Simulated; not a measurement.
**Phonon-limited resistivity of LaGaB in the AlB2 type**

Wanted: the electron–phonon coupling λ, α²F(ω) and the phonon-limited resistivity of LaGaB in the AlB2 type, on meshes from cheap to dear.

Calculated with an electronic-structure code; DFT PBE, scalar-relativistic, plane waves, PAW; PAW set soft_1.

The structure was built from a prototype and need not be the compound's stable phase.

## 1. Starting point

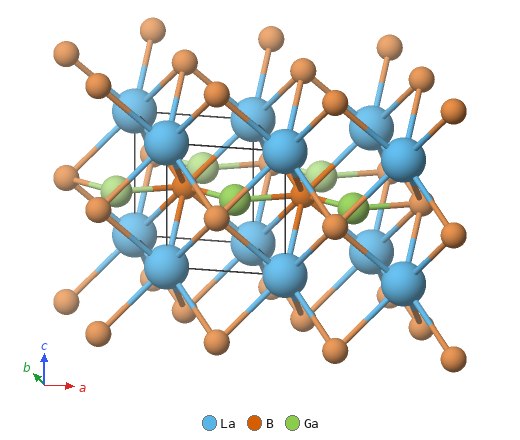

The starting structure, seen slightly off an axis (lanthanum blue, boron orange, gallium green). 2×1×1 cells are drawn. Some periodic images of atoms are drawn too.

## 2. Rough relaxation

Large forces or a large pressure at the start call for a first relaxation with loose thresholds.

input.yaml

```yaml
crystal:
  lattice:
    - [4.11948, 0.0, 0.0]
    - [-2.05974, 3.56758, 0.0]
    - [0.0, 0.0, 4.32546]
  atoms:
    - { symbol: La, position: [0.0, 0.0, 0.0] }
    - { symbol: B, position: [0.33333333, 0.66666667, 0.5] }
    - { symbol: Ga, position: [0.66666667, 0.33333333, 0.5] }
kpoints:
  mp_grid: { grid: [6, 6, 6] }
hamiltonian:
  xc: pbe
  pseudopotentials: { kind: paw, paw: { folder: soft_1 } }
scf:
  occupations: { method: gaussian, width: 0.1 }
output:
  forces: true
  stress: true
  eigenvalues: true
relax:
  adjacent_minimum: "off"
  f_tol: 0.05
  max_steps: 80
  cell: { stress_tol: 0.5 }
```

The run is started by

```console
$ dft run input.yaml --threads 4 --pin off --max-ram 12288MiB --backend cpu --events-out ev --progress --plain --runs-dir out
```

Numbers of over 12 decimals in the logs are rounded to 6 here.

The log of the run:

```text
The last accepted step is kept in <dir> (removed where the run ends without a failure and the disk answers)
Engine: dft, aarch64-unknown-linux-gnu
Pseudopotentials: kind: paw
Pseudopotential: La, paw, valence charge 11, recommended cutoff 420 eV (normal), soft_1/La.paw
Pseudopotential: B, paw, valence charge 3, recommended cutoff 420 eV (normal), soft_1/B.paw
Pseudopotential: Ga, paw, valence charge 13, recommended cutoff 420 eV (normal), soft_1/Ga.paw
Functional definition: PBE
  parameter kappa = 0.804
  parameter beta = 0.066725
  exchange = pbe_x(kappa = kappa, mu = beta*pi^2/3)
  correlation = pbe_c(beta = beta)
Crystal: 3 atoms, lattice volume = 63.569 Å³
Basis set: ecut = 420 eV, 1203 PW (Γ), exchange–correlation on 60×60×60 points (8 copies of the dense FFT grid, shifted against one another)
Bands: 18, of which v1, the nominal top of the filled ones, is band 14 counted from 1 (13 counted from 0)
Symmetry: 12 space group operations
Space group: P-6m2 (ITA 187), of the structure as read, at distance tolerance 4.0e-5 Å
k-points: 28 of 216 (time reversal used)
Non-local potential: La, projectors of the file, l = 0: 3, l = 1: 2, l = 2: 2, l = 3: 3
Non-local potential: B, projectors of the file, l = 0: 2, l = 1: 2, l = 2: 1
Non-local potential: Ga, projectors of the file, l = 0: 2, l = 1: 2, l = 2: 3, l = 3: 1
PAW form: soft (Blöchl's): semilocal exchange-correlation on the pseudo side does not see the compensation charge
PAW one-centre angular grid: La, 590 points (default); XC on 64 Gauss nodes
PAW one-centre angular grid: B, 110 points (default); XC on 64 Gauss nodes
PAW one-centre angular grid: Ga, 590 points (default); XC on 64 Gauss nodes
Initial density: superposition of atomic densities (chi_scale 0.1, normalization cell, long waves kept (reshape's long-wave potential 0.00 eV rms))
Initial wavefunctions: pseudopotential atomic-orbital guess
Functional: x = pbe(κ = 0.804, μ = 0.219515), c = pbe(β = 0.066725)
SCF iter   1: F=—  HF=-10190.384421 eV  |F-HF|=—  |Δ(HF+E_count)|=         —  Δρ=4.16e-2  dr2=1.75e0  ethr=3.10e-3  ⟨swp⟩=4.2  Hψ=2032  notcnv=0
preconditioner: auto → Kerker (q_TF=auto, 2.365 Å⁻¹)  [metal: Δε(μ)=0.038 eV  Ē_g=11.093 eV  σ=0.100 eV  W_gap=0.21  n_scr=20 (ndim 8)  ℏωp=23.3 eV  f_vac=0.000  D(μ)=2.26/eV (n_scr^D=20)]
SCF iter   2: F=—  HF=-10189.923619 eV  |F-HF|=—  |Δ(HF+E_count)|=   4.61e-1  Δρ=2.00e-2  dr2=2.67e-1  ethr=3.10e-3  ⟨swp⟩=2.5  Hψ=1135  notcnv=0  defer=7
preconditioner: auto → Resta (q_TF=auto, 2.365 Å⁻¹)  ε∞=4.7  [insulator: Δε(μ)=0.113 eV  Ē_g=12.050 eV  σ=0.100 eV  W_gap=0.57  n_scr=20 (ndim 8)  ℏωp=23.3 eV  f_vac=0.000  D(μ)=2.21/eV (n_scr^D=20)  ε∞_Penn≈4.7]
SCF iter   3: F=—  HF=-10189.855806 eV  |F-HF|=—  |Δ(HF+E_count)|=   6.78e-2  Δρ=1.01e-2  dr2=7.77e-2  ethr=9.88e-4  ⟨swp⟩=2.0  Hψ=883  notcnv=0  defer=7
SCF iter   4: F=—  HF=-10189.852357 eV  |F-HF|=—  |Δ(HF+E_count)|=   3.45e-3  Δρ=3.53e-3  dr2=4.47e-3  ethr=2.88e-4  ⟨swp⟩=2.2  Hψ=892  notcnv=0  defer=7
SCF iter   5: F=—  HF=-10189.855272 eV  |F-HF|=—  |Δ(HF+E_count)|=   2.92e-3  Δρ=1.21e-3  dr2=7.90e-4  ethr=1.65e-5  ⟨swp⟩=2.0  Hψ=897  notcnv=0  defer=7
SCF iter   6: F=—  HF=-10189.855151 eV  |F-HF|=—  |Δ(HF+E_count)|=   1.21e-4  Δρ=1.57e-4  dr2=1.92e-5  ethr=2.93e-6  ⟨swp⟩=2.0  Hψ=637  notcnv=0  defer=7
SCF iter   7: F=—  HF=-10189.855152 eV  |F-HF|=—  |Δ(HF+E_count)|=   1.02e-6  Δρ=6.78e-5  dr2=2.79e-6  ethr=7.12e-8  ⟨swp⟩=2.0  Hψ=829  notcnv=0  defer=7
SCF iter   8: F=-10189.855154 eV  HF=-10189.855154 eV  |F-HF|=3.23e-8  |Δ(HF+E_count)|=   1.77e-6  Δρ=1.06e-5  dr2=7.82e-8  ethr=3.70e-10  ⟨swp⟩=6.1  Hψ=2902  notcnv=0
SCF 1 converged in 8 iterations: F = -10189.855154 eV  dr2 = 7.82e-8
  greatest PAW one-centre occupation: 0.994 electrons in one spin orbital (limit 2), on the Ga atom at site 2 (counted from 0), in its partial waves of l = 2
relax step   1: F+E_penalty+E_count = -10189.85515361 eV  Δ(F+E_penalty+E_count) = +0.000e0 eV  max|allowed force component| = 1.203e-16 eV/Å  Δτ_max = 0.0000 Å  P = -8.165 GPa  Ω = 63.569 Å³  (8 SCF iters, dr2 threshold 1.00e-7 eV, accepted)
Crystal: 3 atoms, lattice volume = 57.250 Å³
Basis set: ecut = 420 eV, 1143 PW (Γ), exchange–correlation on 60×60×60 points (8 copies of the dense FFT grid, shifted against one another)
Initial density: handed on by an earlier stage of this run
Initial wavefunctions: those handed on with the density
iter 1 solved again at ethr=2.75e-4 eV; its pass at ethr=3.10e-3 eV (dr2=7.43e-2 eV) is discarded
SCF iter   1: F=—  HF=-10190.153270 eV  |F-HF|=—  |Δ(HF+E_count)|=         —  Δρ=8.57e-3  dr2=7.51e-2  ethr=2.75e-4  ⟨swp⟩=1.1  Hψ=4345  notcnv=0
preconditioner: auto → Kerker (q_TF=auto, 2.407 Å⁻¹)  [metal: Δε(μ)=0.012 eV  Ē_g=12.607 eV  σ=0.100 eV  W_gap=0.07  n_scr=20 (ndim 8)  ℏωp=24.5 eV  f_vac=0.000  D(μ)=3.18/eV (n_scr^D=22)]
SCF iter   2: F=—  HF=-10190.136716 eV  |F-HF|=—  |Δ(HF+E_count)|=   1.66e-2  Δρ=3.48e-3  dr2=9.73e-3  ethr=2.75e-4  ⟨swp⟩=2.1  Hψ=729  notcnv=0
SCF iter   3: F=—  HF=-10190.134356 eV  |F-HF|=—  |Δ(HF+E_count)|=   2.36e-3  Δρ=1.33e-3  dr2=9.74e-4  ethr=3.60e-5  ⟨swp⟩=2.0  Hψ=766  notcnv=0
SCF iter   4: F=—  HF=-10190.134051 eV  |F-HF|=—  |Δ(HF+E_count)|=   3.06e-4  Δρ=6.54e-4  dr2=1.87e-4  ethr=3.61e-6  ⟨swp⟩=2.0  Hψ=759  notcnv=0
SCF iter   5: F=—  HF=-10190.134078 eV  |F-HF|=—  |Δ(HF+E_count)|=   2.72e-5  Δρ=1.63e-4  dr2=1.45e-5  ethr=6.91e-7  ⟨swp⟩=2.0  Hψ=776  notcnv=0
SCF iter   6: F=—  HF=-10190.134079 eV  |F-HF|=—  |Δ(HF+E_count)|=   1.40e-6  Δρ=3.57e-5  dr2=1.03e-6  ethr=5.36e-8  ⟨swp⟩=2.2  Hψ=882  notcnv=0
SCF iter   7: F=-10190.134079 eV  HF=-10190.134079 eV  |F-HF|=1.95e-9  |Δ(HF+E_count)|=   2.44e-7  Δρ=9.54e-6  dr2=5.78e-8  ethr=1.11e-9  ⟨swp⟩=7.1  Hψ=2776  notcnv=0
SCF 2 converged in 7 iterations: F = -10190.134079 eV  dr2 = 5.78e-8
relax step   2: F+E_penalty+E_count = -10190.13407940 eV  Δ(F+E_penalty+E_count) = -2.789e-1 eV  max|allowed force component| = 7.093e-17 eV/Å  Δτ_max = 0.0000 Å  P = -0.775 GPa  Ω = 57.250 Å³  energy of the carried Pulay correction = +1.514e-3 eV  (7 SCF iters, dr2 threshold 3.00e-7 eV, accepted)
Crystal: 3 atoms, lattice volume = 56.585 Å³
Basis set: ecut = 420 eV, 1131 PW (Γ), exchange–correlation on 60×60×60 points (8 copies of the dense FFT grid, shifted against one another)
iter 1 solved again at ethr=6.57e-5 eV; its pass at ethr=3.10e-3 eV (dr2=1.77e-2 eV) is discarded
SCF iter   1: F=—  HF=-10190.173386 eV  |F-HF|=—  |Δ(HF+E_count)|=         —  Δρ=4.70e-3  dr2=1.75e-2  ethr=6.57e-5  ⟨swp⟩=2.0  Hψ=4863  notcnv=0
preconditioner: auto → Kerker (q_TF=auto, 2.412 Å⁻¹)  [metal: Δε(μ)=0.019 eV  Ē_g=12.614 eV  σ=0.100 eV  W_gap=0.11  n_scr=20 (ndim 8)  ℏωp=24.7 eV  f_vac=0.000  D(μ)=2.81/eV (n_scr^D=22)]
SCF iter   2: F=—  HF=-10190.170089 eV  |F-HF|=—  |Δ(HF+E_count)|=   3.30e-3  Δρ=2.34e-3  dr2=3.28e-3  ethr=6.48e-5  ⟨swp⟩=2.0  Hψ=698  notcnv=0
SCF iter   3: F=—  HF=-10190.169629 eV  |F-HF|=—  |Δ(HF+E_count)|=   4.60e-4  Δρ=9.71e-4  dr2=3.89e-4  ethr=1.22e-5  ⟨swp⟩=2.0  Hψ=764  notcnv=0
SCF iter   4: F=—  HF=-10190.169342 eV  |F-HF|=—  |Δ(HF+E_count)|=   2.87e-4  Δρ=4.29e-4  dr2=1.05e-4  ethr=1.44e-6  ⟨swp⟩=2.8  Hψ=1036  notcnv=0
SCF iter   5: F=—  HF=-10190.169335 eV  |F-HF|=—  |Δ(HF+E_count)|=   6.92e-6  Δρ=1.23e-4  dr2=8.16e-6  ethr=3.90e-7  ⟨swp⟩=2.8  Hψ=888  notcnv=0
SCF iter   6: F=—  HF=-10190.169332 eV  |F-HF|=—  |Δ(HF+E_count)|=   2.27e-6  Δρ=3.26e-5  dr2=8.31e-7  ethr=3.02e-8  ⟨swp⟩=2.1  Hψ=781  notcnv=0
SCF iter   7: F=-10190.169333 eV  HF=-10190.169333 eV  |F-HF|=8.80e-8  |Δ(HF+E_count)|=   1.99e-7  Δρ=9.22e-6  dr2=1.02e-7  ethr=1.11e-9  ⟨swp⟩=7.4  Hψ=2903  notcnv=0
SCF 3 converged in 7 iterations: F = -10190.169333 eV  dr2 = 1.02e-7
relax step   3: F+E_penalty+E_count = -10190.16933256 eV  Δ(F+E_penalty+E_count) = -3.525e-2 eV  max|allowed force component| = 1.688e-16 eV/Å  Δτ_max = 0.0000 Å  P = +0.138 GPa  Ω = 56.585 Å³  energy of the carried Pulay correction = +1.687e-3 eV  (7 SCF iters, dr2 threshold 3.00e-7 eV, accepted)
[...]
relax step   4: F+E_penalty+E_count = -10190.17469312 eV  Δ(F+E_penalty+E_count) = -5.361e-3 eV  max|allowed force component| = 6.862e-17 eV/Å  Δτ_max = 0.0000 Å  P = -0.062 GPa  Ω = 56.722 Å³  energy of the carried Pulay correction = +1.651e-3 eV  (6 SCF iters, dr2 threshold 3.00e-7 eV, accepted)
Basis set: ecut = 420 eV, 1119 PW (Γ), exchange–correlation on 54×54×60 points (8 copies of the dense FFT grid, shifted against one another)
Initial wavefunctions: pseudopotential atomic-orbital guess (no wavefunctions were taken with the density)
iter 1 solved again at ethr=9.19e-8 eV; its pass at ethr=3.10e-3 eV (dr2=2.48e-5 eV) is discarded
SCF iter   1: F=—  HF=-10190.173548 eV  |F-HF|=—  |Δ(HF+E_count)|=         —  Δρ=2.15e-4  dr2=3.42e-6  ethr=9.19e-8  ⟨swp⟩=3.0  Hψ=3734  notcnv=0
preconditioner: auto → Kerker (q_TF=auto, 2.411 Å⁻¹)  [metal: Δε(μ)=0.016 eV  Ē_g=12.617 eV  σ=0.100 eV  W_gap=0.09  n_scr=20 (ndim 8)  ℏωp=24.7 eV  f_vac=0.000  D(μ)=2.93/eV (n_scr^D=22)]
SCF iter   2: F=—  HF=-10190.173608 eV  |F-HF|=—  |Δ(HF+E_count)|=   6.02e-5  Δρ=1.43e-4  dr2=3.22e-6  ethr=1.27e-8  ⟨swp⟩=2.0  Hψ=644  notcnv=0
SCF iter   3: F=—  HF=-10190.173631 eV  |F-HF|=—  |Δ(HF+E_count)|=   2.32e-5  Δρ=1.98e-5  dr2=2.47e-8  ethr=1.19e-8  ⟨swp⟩=2.0  Hψ=696  notcnv=0
SCF iter   4: F=—  HF=-10190.173631 eV  |F-HF|=—  |Δ(HF+E_count)|=   3.17e-7  Δρ=7.06e-6  dr2=9.94e-9  ethr=1.11e-11  ⟨swp⟩=5.9  Hψ=2509  notcnv=0
SCF iter   5: F=-10190.173631 eV  HF=-10190.173631 eV  |F-HF|=2.96e-9  |Δ(HF+E_count)|=   1.05e-7  Δρ=1.66e-6  dr2=7.56e-10  ethr=1.11e-11  ⟨swp⟩=3.0  Hψ=2135  notcnv=0
SCF 5 converged in 5 iterations: F = -10190.173631 eV  dr2 = 7.56e-10
relax step   5: F+E_penalty+E_count = -10190.17363090 eV  Δ(F+E_penalty+E_count) = +1.062e-3 eV  max|allowed force component| = 7.016e-17 eV/Å  Δτ_max = 0.0000 Å  P = -0.076 GPa  Ω = 56.722 Å³  stress off target by 1.36e-1 GPa  SCF on the basis re-selected at this cell (its energy is not comparable with the rows above)  (5 SCF iters)
basis re-selected at this cell: Δ(F+E_penalty+E_count) = +1.062e-3 eV, ΔP = -0.014 GPa vs the last step (what re-selecting the basis moved, of the pressure what is left beyond the Pulay correction that the steps carried, after the strain that the cell walked since its last selection, with what the two solves' SCF thresholds leave and, on support functions, any second-order correction that the steps lacked; it is no measure of the basis error at this ecutwfc). The dense FFT grid was sized anew with the basis: this SCF ran on 27×27×30 points, the steps before it on 30×30×30, so part of this shift can come from that change (see relax.cell in the input reference). [rest of the remark cut]
SCF converged after 5 iterations
Free energy (F): -10190.173631 eV
Harris-Foulkes:  -10190.173631 eV  (|F-HF|=2.96e-9)
Internal energy: -10190.158958 eV  (E = F + TS)
E sigma→0 (E₀):  -10190.166294 eV
Entropy (-TS):   -0.014673 eV (-4.891 meV/atom)
Fermi energy:    11.134881 eV
--- Per-component energies (eV) ---
  E_band       = -25.567337
  E_kinetic    = 343.719729
  E_local      = -1741.098748  (includes V_loc(G=0)·N_el)
  E_nonlocal   = 1.676165
  E_hartree    = 1044.879915
  E_xc         = -239.066697
  E_vxc        = -239.753891  (∫ρ·V_xc dr)
  E_paw        = -7484.283006  (= ΣΔE_a)
  E_vpaw       = -479.870621  (= ΣTr[D̂ρ^β])
  E_aug_tail   = -0.000184  (compensation charges beyond the density's cutoff)
  E_ewald      = -2115.986132
  E_smearing   = -0.014673  (= −TS)
  E_closure    = 0.000000  (closes the sum)
  Σ components = -10190.173631   (vs F -10190.173631, Δ=0.00e0)
--- Forces (eV/Å), atoms counted from 1 ---
  atom   1  La    -0.00000000    -0.00000000     0.00000000
  atom   2  B      0.00000000    -0.00000000     0.00000000
  atom   3  Ga    -0.00000000     0.00000000     0.00000000
  max |Σ_I F_I| component: 1.23e-16 eV/Å
--- Stress (GPa, compression-positive) ---
       -0.135599       0.000000       0.000000
        0.000000      -0.135599       0.000000
        0.000000       0.000000       0.041757
  P = ⅓ Tr σ = -0.0765 GPa (-0.765 kbar)
--- Band table (eV; the first three rows and the last of 28) ---
  k-point 0: bands = [... 10 lower, 10.6385, 10.6744, 10.8179, 10.8179, 12.5674, 13.6114, 13.6114, 13.7582]
  k-point 1: bands = [... 10 lower, 9.4359, 10.9463, 10.9463, 11.6830, 12.6662, 13.5696, 13.5696, 13.7176]
  k-point 2: bands = [... 10 lower, 8.2309, 11.2617, 11.2617, 12.6007, 12.9484, 13.3965, 13.3965, 13.5579]
  k-point 27: bands = [... 10 lower, 4.8998, 9.1282, 10.8152, 11.0929, 13.5237, 13.7368, 13.7612, 13.8237]
--- Relaxed structure (4 steps of the walk, 4 accepted, 1 SCFs on fresh bases) ---
  F+E_penalty+E_count = -10190.17363090 eV   max|allowed force component| = 7.016e-17 eV/Å   (the final SCF, on the basis selected at the relaxed cell)
  cell:  # Å, volume = 56.7222 Å³
    - [3.836451, 0.0, 0.0]
    - [-1.918225, 3.322464, 0.0]
    - [0.0, 0.0, 4.450031]
  atoms:
    - { symbol: La, position: [0, 0, 0.0] }
    - { symbol: B, position: [0.333333, 0.666667, 0.5] }
    - { symbol: Ga, position: [0.666667, 0.333333, 0.5] }
```

The job ended after 5.3 s (4 threads of Arm Neoverse V2, shared host; peak memory 0.41 GiB; 19 s of CPU time).

The steps of the relaxation:

```csv
step,energy less that of the first step (eV),largest force component (eV/Å),pressure (GPa),volume (Å³)
1,0.0000,0.0000,-8.17,63.57
2,-0.2789,0.0000,-0.78,57.25
3,-0.3142,0.0000,0.14,56.59
4,-0.3195,0.0000,-0.06,56.72
5*,-0.3185,0.0000,-0.08,56.72
```

Relaxation steps marked * repeat the geometry before them on a plane-wave basis chosen anew for their cell, so energy and pressure can jump there.

The run keeps the 12 symmetry operations that it works with, so distortions that break them were not tested.

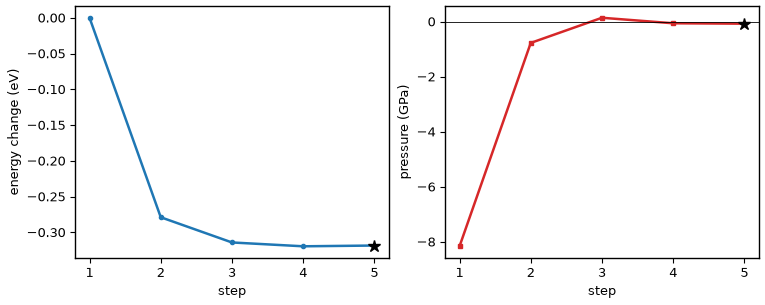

Energy and pressure along the relaxation. Stars mark steps on a basis chosen anew.

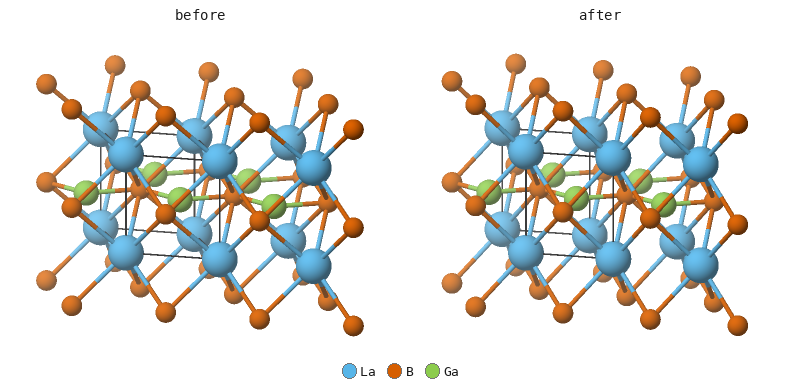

Before and after, at one scale.

```csv
"conventional cell, symmetrised",before,after,change
a (Å),4.119,3.836,-6.9 %
b (Å),4.119,3.836,-6.9 %
c (Å),4.325,4.450,+2.9 %
volume (Å³/atom),21.19,18.91,-10.8 %
```

The relaxed structure:

```xyz
3
Lattice="3.8365 0.0000 0.0000 -1.9182 3.3225 0.0000 0.0000 0.0000 4.4500" Properties=species:S:1:pos:R:3 pbc="T T T"
La    0.0000    0.0000    0.0000
B     0.0000    2.2150    2.2250
Ga    1.9182    1.1075    2.2250
```

This step gave:

- pressure: -0.07648 GPa
- volume per atom: 18.91 Å³/atom
- metallic on mesh: yes
- gap on the k-mesh: 0 eV

The largest force is now zero by symmetry and the largest stress component 0.14 GPa.

## 3. Relaxation

The structure is brought to rest under this functional.

input.yaml, the sections that differ from step 2:

```yaml
crystal:
  lattice:
    - [3.8364506301, 0.0, 0.0]
    - [-1.918225315, 3.322463706, 0.0]
    - [0.0, 0.0, 4.4500314086]
  atoms:
    - { symbol: La, position: [0.0, 0.0, 0.0] }
    - { symbol: B, position: [0.3333333333, 0.6666666667, 0.5] }
    - { symbol: Ga, position: [0.6666666667, 0.3333333333, 0.5] }
kpoints:
  mp_grid: { grid: [9, 9, 8] }
relax:
  adjacent_minimum: "off"
  f_tol: 0.005
  max_steps: 80
  cell: { stress_tol: 0.05 }
# hamiltonian, scf, output: as in step 2
```

The log of the run:

```text
[the first part of the log is left out]
  E_vxc        = -239.684153  (∫ρ·V_xc dr)
  E_paw        = -7484.333795  (= ΣΔE_a)
  E_vpaw       = -479.933748  (= ΣTr[D̂ρ^β])
  E_aug_tail   = -0.000191  (compensation charges beyond the density's cutoff)
  E_ewald      = -2115.172047
  E_smearing   = -0.012936  (= −TS)
  E_closure    = 0.000000  (closes the sum)
  Σ components = -10190.169516   (vs F -10190.169516, Δ=0.00e0)
[...]
--- Stress (GPa, compression-positive) ---
        0.002812       0.000000      -0.000000
        0.000000       0.002812      -0.000000
       -0.000000      -0.000000      -0.000565
  P = ⅓ Tr σ = 0.0017 GPa (0.017 kbar)
--- Band table (eV; the first three rows and the last of 60) ---
[...]
--- Relaxed structure (4 steps of the walk, 4 accepted, 2 SCFs on fresh bases) ---
[...]
cell:  # Å, volume = 56.8115 Å³
    - [3.847534, -2.895091515735584e-11, 0]
    - [-1.923767, 3.332062, 0]
    - [1.0692743782802724e-19, 0, 4.431397]
  atoms:
    - { symbol: La, position: [0, 0, 0] }
    - { symbol: B, position: [0.333333, 0.666667, 0.500000] }
    - { symbol: Ga, position: [0.666667, 0.333333, 0.500000] }
```

Run time: 11 s. Hardware: 4 threads; peak memory 0.45 GiB; 40 s of CPU time.

The steps of the relaxation:

```csv
step,energy less that of the first step (eV),largest force component (eV/Å),pressure (GPa),volume (Å³)
1,0.0000,0.0000,0.15,56.72
2,-0.0006,0.0000,0.31,56.61
3,-0.0008,0.0000,0.04,56.78
4,-0.0008,0.0000,0.04,56.78
5,-0.0008,0.0000,0.00,56.81
6,-0.0008,0.0000,0.00,56.81
```

The log counts 2 steps on a newly chosen plane-wave basis, not all of them marked here; energy and pressure can jump at such steps.

```csv
"conventional cell, symmetrised",before,after,change
a (Å),3.836,3.848,+0.3 %
b (Å),3.836,3.848,+0.3 %
c (Å),4.450,4.431,-0.4 %
volume (Å³/atom),18.91,18.94,+0.2 %
```

Final coordinates:

```
La B Ga
1.0
     3.84753    0.00000    0.00000
    -1.92377    3.33206    0.00000
     0.00000    0.00000    4.43140
La B Ga
1 1 1
Direct
  0.00000 0.00000 0.00000
  0.33333 0.66667 0.50000
  0.66667 0.33333 0.50000
```

This step gave:

```yaml
pressure: 0.001686 GPa
volume_per_atom: 18.94 Å³/atom
```

The largest force is now zero by symmetry and the largest stress component 0.0028 GPa.

[end of part 1 of 3]

[Logs are printed without paths, hosts, clocks, repeated set-up lines and the standing remarks that a program may print on its own settings, such as how far it seeks lower states.]

[Hosts, paths, dates, database ids (printed as entryN), source tags and the programs' standing remarks are cut or masked in the printed files.]
